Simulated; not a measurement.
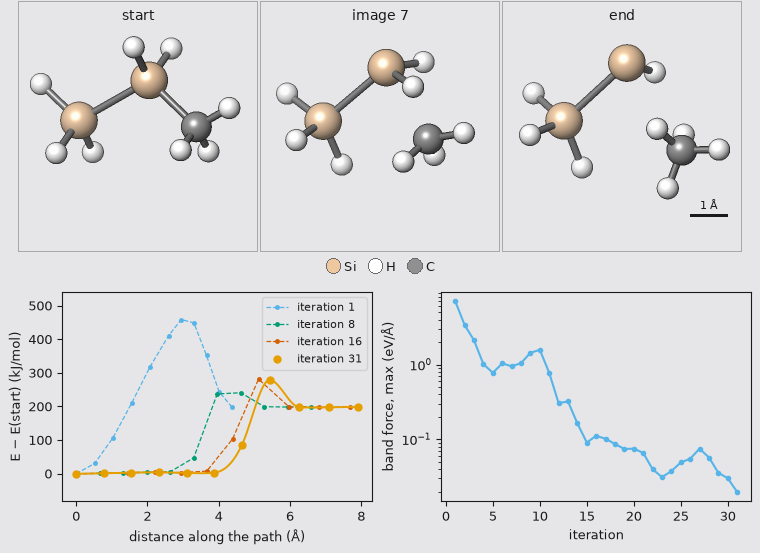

A nudged-elastic-band calculation for CH8Si2. Images are numbered from 0 (start) to 10 (end). The plot follows the band through its iterations. A ball-and-stick model, seen at a tilt.

Method: RKS B3LYP-D4/def2-SVP. Settings: 9 movable images; climbing image; force threshold 0.03 eV/Å; iteration limit 60; starting path through a guess of the saddle point.

> Judge this run.

The run is converged, with reservations. The band converged in 31 iterations. The largest component of the band force went from 7 to 0.02 eV/Å. The climbing image converged on the top of the path. Its vibrational analysis gives one imaginary mode (1150i cm⁻¹), as a transition state must have. The first iteration put the highest image at 458.9 kJ/mol. Forward barrier 278.8 kJ/mol, backward barrier 79.9 kJ/mol, with image 7 at the top; the reaction energy is +198.9 kJ/mol.

Cost: 8.2 min on 2 threads of Arm Neoverse V1 (shared host), peak memory 0.18 GiB.
